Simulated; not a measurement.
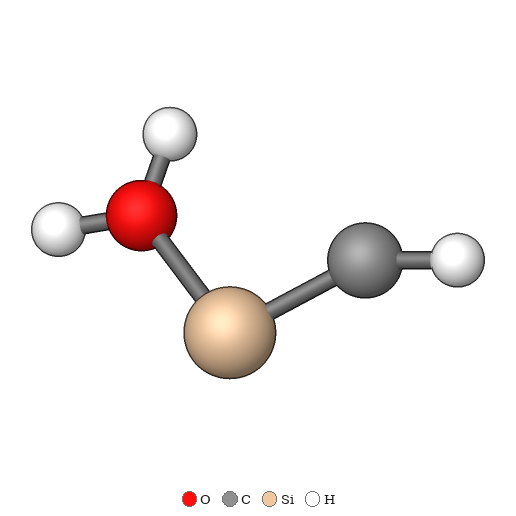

State: charge +1, singlet. Computed geometry: PBE0-D4/def2-TZVP optimisation. No frequency run is at hand to confirm it as a minimum. Properties computed with RKS PBE0-D4/def2-TZVPP.

What does the calculation give?

The species is CH3OSi(+).
- HOMO energy (Kohn–Sham orbital): −12.44 eV
- LUMO energy (Kohn–Sham orbital): −9.88 eV
- HOMO–LUMO gap: 2.56 eV

The PBE0-D4/def2-TZVPP run behind this (6 atoms in its input) needed 1.9 s on 2 threads of Arm Neoverse V1. The host was shared, and the program was a development build.
